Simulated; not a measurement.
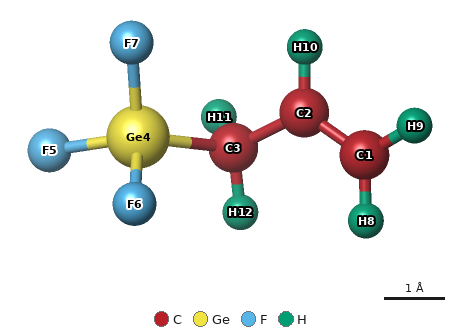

C3H5F3Ge, before the relaxation. A ball-and-stick model, seen from a free direction.

The start comes from PBE-D4/def2-SVP.

All numbers below come from an electronic-structure code, RKS PBE0-D4/def2-TZVP.

Input
```yaml
crystal:
  periodic: [false, false, false]
  atoms:
    - {symbol: C, position_ang: [0.613822, -0.908091, 1.815741]}
    - {symbol: C, position_ang: [0.907178, -0.264310, 0.671825]}
    - {symbol: C, position_ang: [0.236158, -0.517234, -0.645579]}
    - {symbol: Ge, position_ang: [-0.927252, 0.977323, -1.122851]}
    - {symbol: F, position_ang: [-1.384144, 1.002463, -2.803438]}
    - {symbol: F, position_ang: [-2.420181, 1.005699, -0.230033]}
    - {symbol: F, position_ang: [-0.160721, 2.510530, -0.818015]}
    - {symbol: H, position_ang: [-0.155641, -1.696867, 1.856988]}
    - {symbol: H, position_ang: [1.135066, -0.666517, 2.754178]}
    - {symbol: H, position_ang: [1.675959, 0.528210, 0.676783]}
    - {symbol: H, position_ang: [0.957688, -0.601829, -1.484987]}
    - {symbol: H, position_ang: [-0.400831, -1.424478, -0.636612]}
basis:
  gaussian: {orbitals: def2-TZVP}
hamiltonian: {xc: pbe0, dispersion: d4}
relax: {f_tol: 0.005, max_steps: 150}
```

Run as
```bash
dft run in.yaml --threads 4 --pin off --events-out ev --progress --plain --max-ram 11315MiB
```

> What does the optimiser find from here?

After 10 accepted moves (12 points after the start) the energy has fallen by 1.80 kcal/mol. The largest force component goes from 0.78 to 0.0046 eV/Å. The line search rejected the trial steps at points 4, 11 of the run, counted from 0. The largest move after the best rigid fit is that of F5, 0.15 Å. By element the largest moves are F 0.15 Å, H 0.08 Å, C 0.04 Å, Ge 0.02 Å. Near-neighbour distances that change, for instance: Ge4–F6 1.740 → 1.713 Å, Ge4–F5 1.742 → 1.716 Å, C3–Ge4 1.953 → 1.931 Å, C1–C2 1.345 → 1.325 Å.

Step by step:

```tsv
step	E − E(0), kcal/mol	largest force component, eV/Å	note
0	0.00	0.7798	
1	-1.55	0.3505	
2	-1.77	0.0523	
3	-1.77	0.0440	
4	-1.76	0.0815	rejected
5	-1.79	0.0075	
6	-1.79	0.0134	
7	-1.79	0.0195	
8	-1.80	0.0229	
9	-1.80	0.0255	
10	-1.80	0.0196	
11	-1.80	0.0205	rejected
12	-1.80	0.0046
```

The structure at the end:

```xyz
12

C     0.5889   -0.9268    1.7902
C     0.8973   -0.2569    0.6893
C     0.2563   -0.4826   -0.6385
Ge   -0.9138    0.9780   -1.1148
F    -1.4660    0.9017   -2.7372
F    -2.3304    1.0592   -0.1550
F    -0.1601    2.5103   -0.9565
H    -0.1648   -1.7077    1.7909
H     1.0799   -0.7137    2.7317
H     1.6513    0.5247    0.7305
H     0.9913   -0.5522   -1.4452
H    -0.3528   -1.3891   -0.6514
```

The end point in the same view:

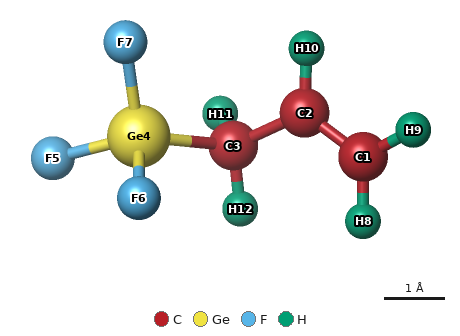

The PBE0-D4/def2-TZVP relaxation behind this (12 atoms in its input) needed 88 s on 4 threads of Arm Neoverse V2. The host was shared, so the time is rough. The program was a development build.
